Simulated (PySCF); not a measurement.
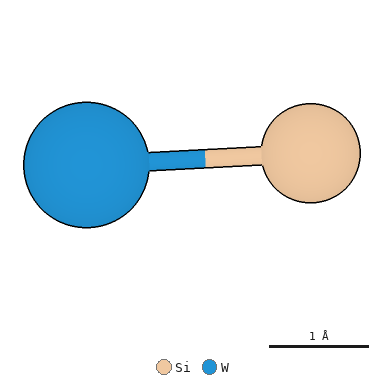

A diatomic species, drawn at its CAM-B3LYP/def2-TZVPPD (UKS) bond length. State: charge −1, quartet. Singly occupied orbitals: δ↑↑ σ↑. Program: PySCF 2.14.0; Si def2-TZVPPD, W def2-TZVPPD with ECP60; scalar-relativistic core potentials.

Give the equilibrium distance, the harmonic wavenumber and the dissociation energy to ground-configuration atoms with B2PLYP/def2-TZVPPD (UKS); CAM-B3LYP/def2-TZVPPD (UKS); M06/def2-TZVPPD (UKS).

The species is WSi⁻.

```
                      level  r_e (Å)  ω_e (cm⁻¹)  D_e (eV)
   B2PLYP/def2-TZVPPD (UKS)    2.227         413      3.70
CAM-B3LYP/def2-TZVPPD (UKS)    2.270         370      3.28
      M06/def2-TZVPPD (UKS)    2.249         424      4.13
```

The determinant isn't a pure spin state (⟨S²⟩ up to 4.72).
